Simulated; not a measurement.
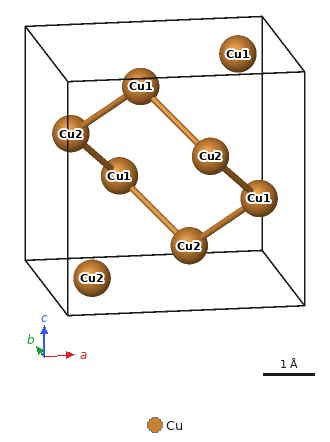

Figure 1. The structure as given in the input (ball-and-stick view of the cell 4 times as large as that of the calculation, set on its symmetry axes, seen slightly off an axis; atoms are numbered from 1 in the order of the input). An atom can appear more than once, as a periodic image.

**Cu: geometry relaxation (part 1 of 2)**

- system: Cu (Fd-3m, 2 atoms in the cell)
- method: DFT, LDA, PAW with the program's default frozen-core files, scalar-relativistic, no spin polarisation

The structure was built on a prototype by a generator; it need not be a known phase. It belongs to a series of runs on one base structure; here: cell relaxed at zero pressure. Figures and captions count atoms from 1; the log counts them from 0 in places.

Log
```
Engine: dft, aarch64-unknown-linux-gnu
Pseudopotentials: kind: paw
Pseudopotential: Cu, paw, valence charge 19, recommended cutoff 420 eV (normal), Cu.paw
Functional definition: SPW92
  exchange = slater_x
  correlation = pw_c
Crystal: 2 atoms, lattice volume = 27.205 Å³
Basis set: ecut = 420 eV, 531 PW (Γ)
Bands: 23, of which v1, the nominal top of the filled ones, is band 19 counted from 1 (18 counted from 0)
Symmetry: 48 space group operations
Space group: Fd-3m (ITA 227), of the structure as read, at distance tolerance 3.0e-5 Å
k-points: 120 of 3375
Non-local potential: Cu, projectors of the file, l = 0: 3, l = 1: 2, l = 2: 3, l = 3: 1
PAW form: soft (Blöchl's): semilocal exchange-correlation on the pseudo side does not see the compensation charge
PAW frozen core: Cu, regenerated for the run's functional, and the local potential with it (the file was generated under x = pbe(κ = 0.804, μ = 0.2195149727645171), c = pbe(β = 0.06672455060314922))
PAW one-centre angular grid: Cu, 590 points (default); XC on 64 Gauss nodes
Initial density: superposition of atomic densities (neutral atoms: chi_scale 0, normalization atom), corrected by the library's trained network
Initial wavefunctions: pseudopotential atomic-orbital guess
Functional: x = slater, c = lda
SCF iter   1: F=—  HF=-13108.453890 eV  |F-HF|=—  |Δ(HF+E_count)|=         —  Δρ=2.06e-2  dr2=5.00e-2  ethr=1.77e-3  ⟨swp⟩=5.4  Hψ=10728  notcnv=0
preconditioner: auto → Kerker (q_TF=auto, 2.885 Å⁻¹)  [metal: Δε(μ)=0.069 eV  Ē_g=9.781 eV  σ=0.080 eV  W_gap=0.21  n_scr=14 (ndim 8)  ℏωp=33.4 eV  f_vac=0.023  D(μ)=0.76/eV (n_scr^D=0)]
SCF iter   2: F=—  HF=-13108.448801 eV  |F-HF|=—  |Δ(HF+E_count)|=   5.09e-3  Δρ=1.06e-2  dr2=1.83e-2  ethr=1.32e-4  ⟨swp⟩=2.7  Hψ=6267  notcnv=0
SCF iter   3: F=—  HF=-13108.441176 eV  |F-HF|=—  |Δ(HF+E_count)|=   7.62e-3  Δρ=2.62e-3  dr2=6.49e-4  ethr=4.81e-5  ⟨swp⟩=2.0  Hψ=4496  notcnv=0
SCF iter   4: F=—  HF=-13108.440901 eV  |F-HF|=—  |Δ(HF+E_count)|=   2.75e-4  Δρ=6.14e-4  dr2=1.09e-4  ethr=1.71e-6  ⟨swp⟩=2.9  Hψ=5427  notcnv=0
SCF iter   5: F=—  HF=-13108.440883 eV  |F-HF|=—  |Δ(HF+E_count)|=   1.75e-5  Δρ=2.30e-4  dr2=1.46e-5  ethr=2.86e-7  ⟨swp⟩=2.0  Hψ=3973  notcnv=0
SCF iter   6: F=—  HF=-13108.440876 eV  |F-HF|=—  |Δ(HF+E_count)|=   7.57e-6  Δρ=1.51e-4  dr2=2.58e-6  ethr=3.85e-8  ⟨swp⟩=2.1  Hψ=3398  notcnv=0
SCF iter   7: F=-13108.440877 eV  HF=-13108.440877 eV  |F-HF|=1.09e-8  |Δ(HF+E_count)|=   1.02e-6  Δρ=1.83e-5  dr2=8.21e-8  ethr=2.63e-10  ⟨swp⟩=6.9  Hψ=19138  notcnv=0
SCF 1 converged in 7 iterations: F = -13108.440877 eV  dr2 = 8.21e-8
  greatest PAW one-centre occupation: 1.000 electrons in one spin orbital (limit 2), on the Cu atom at site 1 (counted from 0), in its partial waves of l = 0
relax step   1: F+E_penalty+E_count = -13108.44087694 eV  Δ(F+E_penalty+E_count) = +0.000e0 eV  max|allowed force component| = 9.252e-18 eV/Å  Δτ_max = 0.0000 Å  P = +30.957 GPa  Ω = 27.205 Å³  (7 SCF iters, dr2 threshold 1.00e-7 eV, accepted)
Crystal: 2 atoms, lattice volume = 31.005 Å³
Basis set: ecut = 420 eV, 609 PW (Γ)
Initial density: handed on by an earlier stage of this run
Initial wavefunctions: those handed on with the density
iter 1 solved again at ethr=6.98e-4 eV; its pass at ethr=3.10e-3 eV (dr2=2.65e-1 eV) is discarded
SCF iter   1: F=—  HF=-13108.945385 eV  |F-HF|=—  |Δ(HF+E_count)|=         —  Δρ=3.52e-2  dr2=2.66e-1  ethr=6.98e-4  ⟨swp⟩=1.0  Hψ=15989  notcnv=0
preconditioner: auto → Kerker (q_TF=auto, 2.822 Å⁻¹)  [metal: Δε(μ)=0.080 eV  Ē_g=9.249 eV  σ=0.080 eV  W_gap=0.24  n_scr=14 (ndim 8)  ℏωp=31.3 eV  f_vac=0.056  D(μ)=0.62/eV (n_scr^D=0)]
SCF iter   2: F=—  HF=-13108.909205 eV  |F-HF|=—  |Δ(HF+E_count)|=   3.62e-2  Δρ=1.73e-2  dr2=2.91e-2  ethr=6.98e-4  ⟨swp⟩=2.4  Hψ=4541  notcnv=0
SCF iter   3: F=—  HF=-13108.889975 eV  |F-HF|=—  |Δ(HF+E_count)|=   1.92e-2  Δρ=6.66e-3  dr2=1.49e-2  ethr=7.67e-5  ⟨swp⟩=2.9  Hψ=6216  notcnv=0
SCF iter   4: F=—  HF=-13108.886906 eV  |F-HF|=—  |Δ(HF+E_count)|=   3.07e-3  Δρ=2.77e-3  dr2=1.00e-3  ethr=3.91e-5  ⟨swp⟩=2.0  Hψ=3821  notcnv=0
SCF iter   5: F=—  HF=-13108.887996 eV  |F-HF|=—  |Δ(HF+E_count)|=   1.09e-3  Δρ=6.44e-4  dr2=1.68e-4  ethr=2.64e-6  ⟨swp⟩=2.0  Hψ=4800  notcnv=0
SCF iter   6: F=—  HF=-13108.887987 eV  |F-HF|=—  |Δ(HF+E_count)|=   9.26e-6  Δρ=2.60e-4  dr2=2.70e-5  ethr=4.43e-7  ⟨swp⟩=2.0  Hψ=4424  notcnv=0
SCF iter   7: F=—  HF=-13108.887981 eV  |F-HF|=—  |Δ(HF+E_count)|=   5.94e-6  Δρ=2.80e-5  dr2=2.12e-7  ethr=7.10e-8  ⟨swp⟩=2.1  Hψ=3721  notcnv=0
SCF iter   8: F=-13108.887981 eV  HF=-13108.887981 eV  |F-HF|=1.27e-9  |Δ(HF+E_count)|=   1.25e-7  Δρ=7.80e-6  dr2=1.18e-8  ethr=5.26e-10  ⟨swp⟩=8.2  Hψ=17723  notcnv=0
SCF 2 converged in 8 iterations: F = -13108.887981 eV  dr2 = 1.18e-8
relax step   2: F+E_penalty+E_count = -13108.88798072 eV  Δ(F+E_penalty+E_count) = -4.471e-1 eV  max|allowed force component| = 1.203e-16 eV/Å  Δτ_max = 0.0000 Å  P = +9.228 GPa  Ω = 31.005 Å³  energy of the carried Pulay correction = -2.171e-3 eV  (8 SCF iters, dr2 threshold 2.00e-7 eV, accepted)
Crystal: 2 atoms, lattice volume = 32.957 Å³
Basis set: ecut = 420 eV, 645 PW (Γ)
iter 1 solved again at ethr=1.74e-4 eV; its pass at ethr=3.10e-3 eV (dr2=6.60e-2 eV) is discarded
SCF iter   1: F=—  HF=-13108.968807 eV  |F-HF|=—  |Δ(HF+E_count)|=         —  Δρ=1.75e-2  dr2=6.82e-2  ethr=1.74e-4  ⟨swp⟩=1.6  Hψ=13910  notcnv=0
preconditioner: auto → Kerker (q_TF=auto, 2.794 Å⁻¹)  [metal: Δε(μ)=0.072 eV  Ē_g=8.733 eV  σ=0.080 eV  W_gap=0.22  n_scr=14 (ndim 8)  ℏωp=30.3 eV  f_vac=0.082  D(μ)=0.68/eV (n_scr^D=0)]
SCF iter   2: F=—  HF=-13108.961203 eV  |F-HF|=—  |Δ(HF+E_count)|=   7.60e-3  Δρ=8.91e-3  dr2=8.87e-3  ethr=1.74e-4  ⟨swp⟩=2.0  Hψ=4496  notcnv=0
SCF iter   3: F=—  HF=-13108.955373 eV  |F-HF|=—  |Δ(HF+E_count)|=   5.83e-3  Δρ=3.40e-3  dr2=3.89e-3  ethr=2.33e-5  ⟨swp⟩=2.9  Hψ=5943  notcnv=0
SCF iter   4: F=—  HF=-13108.954314 eV  |F-HF|=—  |Δ(HF+E_count)|=   1.06e-3  Δρ=9.85e-4  dr2=1.86e-4  ethr=1.02e-5  ⟨swp⟩=2.0  Hψ=3653  notcnv=0
SCF iter   5: F=—  HF=-13108.954546 eV  |F-HF|=—  |Δ(HF+E_count)|=   2.33e-4  Δρ=3.62e-4  dr2=2.09e-5  ethr=4.90e-7  ⟨swp⟩=2.0  Hψ=4647  notcnv=0
SCF iter   6: F=—  HF=-13108.954527 eV  |F-HF|=—  |Δ(HF+E_count)|=   1.96e-5  Δρ=1.19e-4  dr2=5.96e-6  ethr=5.49e-8  ⟨swp⟩=2.0  Hψ=5046  notcnv=0
SCF iter   7: F=-13108.954525 eV  HF=-13108.954525 eV  |F-HF|=1.40e-8  |Δ(HF+E_count)|=   1.42e-6  Δρ=1.34e-5  dr2=6.06e-8  ethr=5.26e-10  ⟨swp⟩=6.8  Hψ=18865  notcnv=0
SCF 3 converged in 7 iterations: F = -13108.954525 eV  dr2 = 6.06e-8
relax step   3: F+E_penalty+E_count = -13108.95452536 eV  Δ(F+E_penalty+E_count) = -6.654e-2 eV  max|allowed force component| = 9.252e-17 eV/Å  Δτ_max = 0.0000 Å  P = +2.170 GPa  Ω = 32.957 Å³  energy of the carried Pulay correction = -3.180e-3 eV  (7 SCF iters, dr2 threshold 2.00e-7 eV, accepted)
Crystal: 2 atoms, lattice volume = 33.702 Å³
iter 1 solved again at ethr=2.40e-5 eV; its pass at ethr=3.10e-3 eV (dr2=9.11e-3 eV) is discarded
SCF iter   1: F=—  HF=-13108.960821 eV  |F-HF|=—  |Δ(HF+E_count)|=         —  Δρ=6.45e-3  dr2=9.43e-3  ethr=2.40e-5  ⟨swp⟩=1.8  Hψ=13817  notcnv=0
preconditioner: auto → Kerker (q_TF=auto, 2.783 Å⁻¹)  [metal: Δε(μ)=0.064 eV  Ē_g=8.520 eV  σ=0.080 eV  W_gap=0.20  n_scr=14 (ndim 8)  ℏωp=30.0 eV  f_vac=0.096  D(μ)=0.72/eV (n_scr^D=0)]
SCF iter   2: F=—  HF=-13108.959832 eV  |F-HF|=—  |Δ(HF+E_count)|=   9.89e-4  Δρ=3.19e-3  dr2=1.17e-3  ethr=2.40e-5  ⟨swp⟩=2.0  Hψ=4247  notcnv=0
SCF iter   3: F=—  HF=-13108.959023 eV  |F-HF|=—  |Δ(HF+E_count)|=   8.09e-4  Δρ=1.32e-3  dr2=5.83e-4  ethr=3.08e-6  ⟨swp⟩=2.9  Hψ=5337  notcnv=0
SCF iter   4: F=—  HF=-13108.958855 eV  |F-HF|=—  |Δ(HF+E_count)|=   1.68e-4  Δρ=3.25e-4  dr2=2.78e-5  ethr=1.54e-6  ⟨swp⟩=2.2  Hψ=3515  notcnv=0
SCF iter   5: F=—  HF=-13108.958884 eV  |F-HF|=—  |Δ(HF+E_count)|=   2.94e-5  Δρ=1.39e-4  dr2=2.82e-6  ethr=7.31e-8  ⟨swp⟩=2.0  Hψ=4175  notcnv=0
SCF iter   6: F=—  HF=-13108.958881 eV  |F-HF|=—  |Δ(HF+E_count)|=   2.90e-6  Δρ=4.22e-5  dr2=7.80e-7  ethr=7.43e-9  ⟨swp⟩=2.0  Hψ=5046  notcnv=0
SCF iter   7: F=-13108.958881 eV  HF=-13108.958881 eV  |F-HF|=1.16e-9  |Δ(HF+E_count)|=   1.83e-7  Δρ=4.68e-6  dr2=8.72e-9  ethr=5.26e-10  ⟨swp⟩=6.6  Hψ=18644  notcnv=0
SCF 4 converged in 7 iterations: F = -13108.958881 eV  dr2 = 8.72e-9
relax step   4: F+E_penalty+E_count = -13108.95888096 eV  Δ(F+E_penalty+E_count) = -4.356e-3 eV  max|allowed force component| = 8.327e-17 eV/Å  Δτ_max = 0.0000 Å  P = -0.107 GPa  Ω = 33.702 Å³  energy of the carried Pulay correction = -3.549e-3 eV  (7 SCF iters, dr2 threshold 2.00e-7 eV, accepted)
Crystal: 2 atoms, lattice volume = 33.667 Å³
iter 1 solved again at ethr=7.20e-8 eV; its pass at ethr=3.10e-3 eV (dr2=2.74e-5 eV) is discarded
SCF iter   1: F=—  HF=-13108.958915 eV  |F-HF|=—  |Δ(HF+E_count)|=         —  Δρ=3.05e-4  dr2=2.07e-5  ethr=7.20e-8  ⟨swp⟩=2.0  Hψ=13249  notcnv=0
preconditioner: auto → Kerker (q_TF=auto, 2.784 Å⁻¹)  [metal: Δε(μ)=0.062 eV  Ē_g=8.479 eV  σ=0.080 eV  W_gap=0.19  n_scr=14 (ndim 8)  ℏωp=30.0 eV  f_vac=0.098  D(μ)=0.74/eV (n_scr^D=0)]
SCF iter   2: F=—  HF=-13108.958912 eV  |F-HF|=—  |Δ(HF+E_count)|=   2.34e-6  Δρ=1.36e-4  dr2=2.03e-6  ethr=5.46e-8  ⟨swp⟩=2.0  Hψ=4005  notcnv=0
SCF iter   3: F=—  HF=-13108.958911 eV  |F-HF|=—  |Δ(HF+E_count)|=   1.53e-6  Δρ=6.63e-5  dr2=1.35e-6  ethr=5.35e-9  ⟨swp⟩=2.4  Hψ=5029  notcnv=0
SCF iter   4: F=—  HF=-13108.958911 eV  |F-HF|=—  |Δ(HF+E_count)|=   3.32e-7  Δρ=1.52e-5  dr2=6.20e-8  ethr=3.56e-9  ⟨swp⟩=2.2  Hψ=3600  notcnv=0
SCF iter   5: F=-13108.958911 eV  HF=-13108.958911 eV  |F-HF|=8.80e-10  |Δ(HF+E_count)|=   5.02e-8  Δρ=4.74e-6  dr2=4.84e-9  ethr=7.52e-11  ⟨swp⟩=7.2  Hψ=16978  notcnv=0
SCF 5 converged in 5 iterations: F = -13108.958911 eV  dr2 = 4.84e-9
relax step   5: F+E_penalty+E_count = -13108.95891059 eV  Δ(F+E_penalty+E_count) = -2.963e-5 eV  max|allowed force component| = 7.401e-17 eV/Å  Δτ_max = 0.0000 Å  P = -0.002 GPa  Ω = 33.667 Å³  energy of the carried Pulay correction = -3.531e-3 eV  (5 SCF iters, dr2 threshold 2.86e-8 eV, accepted)
Initial wavefunctions: pseudopotential atomic-orbital guess (no wavefunctions were taken with the density)
iter 1 solved again at ethr=2.96e-7 eV; its pass at ethr=3.10e-3 eV (dr2=1.13e-4 eV) is discarded
SCF iter   1: F=—  HF=-13108.972308 eV  |F-HF|=—  |Δ(HF+E_count)|=         —  Δρ=3.55e-3  dr2=1.32e-4  ethr=2.96e-7  ⟨swp⟩=3.1  Hψ=17825  notcnv=0
preconditioner: auto → Kerker (q_TF=auto, 2.784 Å⁻¹)  [metal: Δε(μ)=0.062 eV  Ē_g=8.480 eV  σ=0.080 eV  W_gap=0.19  n_scr=14 (ndim 8)  ℏωp=30.0 eV  f_vac=0.095  D(μ)=0.74/eV (n_scr^D=0)]
SCF iter   2: F=—  HF=-13108.974407 eV  |F-HF|=—  |Δ(HF+E_count)|=   2.10e-3  Δρ=3.56e-3  dr2=1.71e-3  ethr=2.96e-7  ⟨swp⟩=2.0  Hψ=5071  notcnv=0
SCF iter   3: F=—  HF=-13108.974863 eV  |F-HF|=—  |Δ(HF+E_count)|=   4.57e-4  Δρ=1.20e-3  dr2=1.07e-4  ethr=2.96e-7  ⟨swp⟩=2.0  Hψ=5072  notcnv=0
SCF iter   4: F=—  HF=-13108.974838 eV  |F-HF|=—  |Δ(HF+E_count)|=   2.56e-5  Δρ=2.02e-4  dr2=3.34e-6  ethr=2.83e-7  ⟨swp⟩=2.0  Hψ=5046  notcnv=0
SCF iter   5: F=—  HF=-13108.974861 eV  |F-HF|=—  |Δ(HF+E_count)|=   2.31e-5  Δρ=8.93e-5  dr2=1.96e-7  ethr=8.78e-9  ⟨swp⟩=2.0  Hψ=5060  notcnv=0
SCF iter   6: F=—  HF=-13108.974863 eV  |F-HF|=—  |Δ(HF+E_count)|=   1.75e-6  Δρ=8.59e-6  dr2=2.02e-8  ethr=5.15e-10  ⟨swp⟩=2.6  Hψ=4048  notcnv=0
SCF iter   7: F=—  HF=-13108.974863 eV  |F-HF|=—  |Δ(HF+E_count)|=   8.80e-9  Δρ=4.76e-6  dr2=8.15e-9  ethr=5.31e-11  ⟨swp⟩=1.0  Hψ=2760  notcnv=0
SCF iter   8: F=—  HF=-13108.974863 eV  |F-HF|=—  |Δ(HF+E_count)|=  6.33e-10  Δρ=6.37e-7  dr2=1.07e-10  ethr=2.15e-11  ⟨swp⟩=2.0  Hψ=3150  notcnv=0
SCF iter   9: F=-13108.974863 eV  HF=-13108.974863 eV  |F-HF|=3.64e-12  |Δ(HF+E_count)|=  1.27e-11  Δρ=4.77e-8  dr2=4.62e-13  ethr=1.00e-12  ⟨swp⟩=5.0  Hψ=11450  notcnv=0
SCF 6 converged in 9 iterations: F = -13108.974863 eV  dr2 = 4.62e-13
relax step   6: F+E_penalty+E_count = -13108.97486263 eV  Δ(F+E_penalty+E_count) = -1.595e-2 eV  max|allowed force component| = 1.110e-16 eV/Å  Δτ_max = 0.0000 Å  P = +1.090 GPa  Ω = 33.667 Å³  stress off target by 1.09e0 GPa  SCF on the basis re-selected at this cell (its energy is not comparable with the rows above)  (9 SCF iters)
basis re-selected at this cell: Δ(F+E_penalty+E_count) = -1.595e-2 eV, ΔP = +1.092 GPa vs the last step (what re-selecting the basis moved, of the pressure what is left beyond the Pulay correction that the steps carried, after the strain that the cell walked since its last selection, with what the two solves' SCF thresholds leave and, on support functions, any second-order correction that the steps lacked; it is no measure of the basis error at this ecutwfc). The dense FFT grid was sized anew with the basis: this SCF ran on 25×25×25 points, the steps before it on 24×24×24, so part of this shift can come from that change (see relax.cell in the input reference). This SCF's stress stands 1.09e0 GPa from its target on what of the cell is left free (relax.cell.stress_tol is 5.00e-2 GPa) and its largest allowed force component is 1.11e-16 eV/Å (relax.f_tol is 5.00e-3 eV/Å): not within both, so this SCF does not close the relaxation
Crystal: 2 atoms, lattice volume = 34.040 Å³
iter 1 solved again at ethr=6.77e-6 eV; its pass at ethr=3.10e-3 eV (dr2=2.57e-3 eV) is discarded
SCF iter   1: F=—  HF=-13108.976638 eV  |F-HF|=—  |Δ(HF+E_count)|=         —  Δρ=3.21e-3  dr2=2.34e-3  ethr=6.77e-6  ⟨swp⟩=2.2  Hψ=12080  notcnv=0
preconditioner: auto → Kerker (q_TF=auto, 2.779 Å⁻¹)  [metal: Δε(μ)=0.060 eV  Ē_g=8.436 eV  σ=0.080 eV  W_gap=0.18  n_scr=14 (ndim 8)  ℏωp=29.9 eV  f_vac=0.101  D(μ)=0.73/eV (n_scr^D=0)]
SCF iter   2: F=—  HF=-13108.976400 eV  |F-HF|=—  |Δ(HF+E_count)|=   2.38e-4  Δρ=1.80e-3  dr2=4.04e-4  ethr=6.17e-6  ⟨swp⟩=2.0  Hψ=4011  notcnv=0
SCF iter   3: F=—  HF=-13108.976185 eV  |F-HF|=—  |Δ(HF+E_count)|=   2.15e-4  Δρ=5.58e-4  dr2=1.11e-4  ethr=1.06e-6  ⟨swp⟩=2.9  Hψ=5038  notcnv=0
SCF iter   4: F=—  HF=-13108.976162 eV  |F-HF|=—  |Δ(HF+E_count)|=   2.26e-5  Δρ=2.17e-4  dr2=6.40e-6  ethr=2.91e-7  ⟨swp⟩=2.0  Hψ=3530  notcnv=0
SCF iter   5: F=—  HF=-13108.976171 eV  |F-HF|=—  |Δ(HF+E_count)|=   8.32e-6  Δρ=4.20e-5  dr2=8.43e-7  ethr=1.69e-8  ⟨swp⟩=2.0  Hψ=5042  notcnv=0
SCF iter   6: F=-13108.976171 eV  HF=-13108.976171 eV  |F-HF|=9.77e-8  |Δ(HF+E_count)|=   8.58e-8  Δρ=1.93e-5  dr2=1.57e-7  ethr=5.26e-10  ⟨swp⟩=7.7  Hψ=16879  notcnv=0
SCF 7 converged in 6 iterations: F = -13108.976171 eV  dr2 = 1.57e-7
relax step   7: F+E_penalty+E_count = -13108.97617051 eV  Δ(F+E_penalty+E_count) = -1.308e-3 eV  max|allowed force component| = 6.476e-17 eV/Å  Δτ_max = 0.0000 Å  P = +0.200 GPa  Ω = 34.040 Å³  energy of the carried Pulay correction = -1.827e-4 eV  (6 SCF iters, dr2 threshold 2.00e-7 eV, accepted)
Crystal: 2 atoms, lattice volume = 34.122 Å³
iter 1 solved again at ethr=3.41e-7 eV; its pass at ethr=3.10e-3 eV (dr2=1.29e-4 eV) is discarded
SCF iter   1: F=—  HF=-13108.976203 eV  |F-HF|=—  |Δ(HF+E_count)|=         —  Δρ=7.18e-4  dr2=1.19e-4  ethr=3.41e-7  ⟨swp⟩=2.2  Hψ=11906  notcnv=0
preconditioner: auto → Kerker (q_TF=auto, 2.778 Å⁻¹)  [metal: Δε(μ)=0.059 eV  Ē_g=8.404 eV  σ=0.080 eV  W_gap=0.18  n_scr=14 (ndim 8)  ℏωp=29.8 eV  f_vac=0.104  D(μ)=0.74/eV (n_scr^D=0)]
SCF iter   2: F=—  HF=-13108.976199 eV  |F-HF|=—  |Δ(HF+E_count)|=   4.08e-6  Δρ=4.03e-4  dr2=2.01e-5  ethr=3.14e-7  ⟨swp⟩=2.0  Hψ=4011  notcnv=0
SCF iter   3: F=—  HF=-13108.976182 eV  |F-HF|=—  |Δ(HF+E_count)|=   1.64e-5  Δρ=1.28e-4  dr2=6.08e-6  ethr=5.29e-8  ⟨swp⟩=2.9  Hψ=5107  notcnv=0
SCF iter   4: F=—  HF=-13108.976181 eV  |F-HF|=—  |Δ(HF+E_count)|=   1.36e-6  Δρ=4.99e-5  dr2=4.04e-7  ethr=1.60e-8  ⟨swp⟩=2.0  Hψ=3489  notcnv=0
SCF iter   5: F=-13108.976181 eV  HF=-13108.976181 eV  |F-HF|=2.64e-8  |Δ(HF+E_count)|=   4.12e-7  Δρ=1.02e-5  dr2=5.83e-8  ethr=2.64e-10  ⟨swp⟩=7.4  Hψ=16399  notcnv=0
SCF 8 converged in 5 iterations: F = -13108.976181 eV  dr2 = 5.83e-8
relax step   8: F+E_penalty+E_count = -13108.97618119 eV  Δ(F+E_penalty+E_count) = -1.068e-5 eV  max|allowed force component| = 7.401e-17 eV/Å  Δτ_max = 0.0000 Å  P = +0.013 GPa  Ω = 34.122 Å³  energy of the carried Pulay correction = -2.261e-4 eV  (5 SCF iters, dr2 threshold 1.00e-7 eV, accepted)
iter 1 solved again at ethr=2.90e-8 eV; its pass at ethr=3.10e-3 eV (dr2=1.10e-5 eV) is discarded
SCF iter   1: F=—  HF=-13108.976225 eV  |F-HF|=—  |Δ(HF+E_count)|=         —  Δρ=7.02e-4  dr2=3.56e-6  ethr=2.90e-8  ⟨swp⟩=3.1  Hψ=18285  notcnv=0
preconditioner: auto → Kerker (q_TF=auto, 2.778 Å⁻¹)  [metal: Δε(μ)=0.059 eV  Ē_g=8.399 eV  σ=0.080 eV  W_gap=0.18  n_scr=14 (ndim 8)  ℏωp=29.8 eV  f_vac=0.104  D(μ)=0.74/eV (n_scr^D=0)]
SCF iter   2: F=—  HF=-13108.976340 eV  |F-HF|=—  |Δ(HF+E_count)|=   1.15e-4  Δρ=3.58e-4  dr2=1.00e-6  ethr=9.36e-9  ⟨swp⟩=1.0  Hψ=2760  notcnv=0
SCF iter   3: F=—  HF=-13108.976381 eV  |F-HF|=—  |Δ(HF+E_count)|=   4.10e-5  Δρ=5.80e-5  dr2=6.21e-7  ethr=2.63e-9  ⟨swp⟩=2.0  Hψ=3998  notcnv=0
SCF iter   4: F=—  HF=-13108.976381 eV  |F-HF|=—  |Δ(HF+E_count)|=   1.69e-7  Δρ=4.66e-6  dr2=3.45e-9  ethr=1.64e-9  ⟨swp⟩=2.0  Hψ=3998  notcnv=0
SCF iter   5: F=—  HF=-13108.976381 eV  |F-HF|=—  |Δ(HF+E_count)|=   3.35e-9  Δρ=1.28e-6  dr2=8.30e-10  ethr=9.08e-12  ⟨swp⟩=2.4  Hψ=4333  notcnv=0
SCF iter   6: F=—  HF=-13108.976381 eV  |F-HF|=—  |Δ(HF+E_count)|=  4.37e-11  Δρ=1.50e-6  dr2=6.80e-10  ethr=2.18e-12  ⟨swp⟩=2.6  Hψ=4873  notcnv=0
SCF iter   7: F=—  HF=-13108.976381 eV  |F-HF|=—  |Δ(HF+E_count)|=  1.22e-10  Δρ=4.70e-7  dr2=3.91e-11  ethr=1.79e-12  ⟨swp⟩=2.0  Hψ=3939  notcnv=0
SCF iter   8: F=-13108.976381 eV  HF=-13108.976381 eV  |F-HF|=0.00e0  |Δ(HF+E_count)|=  1.82e-12  Δρ=7.05e-8  dr2=1.17e-12  ethr=1.00e-12  ⟨swp⟩=5.0  Hψ=10704  notcnv=0
SCF 9 converged in 8 iterations: F = -13108.976381 eV  dr2 = 1.17e-12
relax step   9: F+E_penalty+E_count = -13108.97638081 eV  Δ(F+E_penalty+E_count) = -1.996e-4 eV  max|allowed force component| = 6.476e-17 eV/Å  Δτ_max = 0.0000 Å  P = +0.001 GPa  Ω = 34.122 Å³  stress off target by 8.72e-4 GPa  SCF on the basis re-selected at this cell (its energy is not comparable with the rows above)  (8 SCF iters)
```

The run behind this (2 atoms in its input) took 43 s of wall time on one thread of Arm Neoverse V1, with a peak memory of 0.36 GiB. The command was `dft run input.yaml --threads 1 --pin off --max-ram 2048MiB --backend cpu --events-out ev --progress --plain --runs-dir out`. The host was shared with other jobs. The program was a development build.
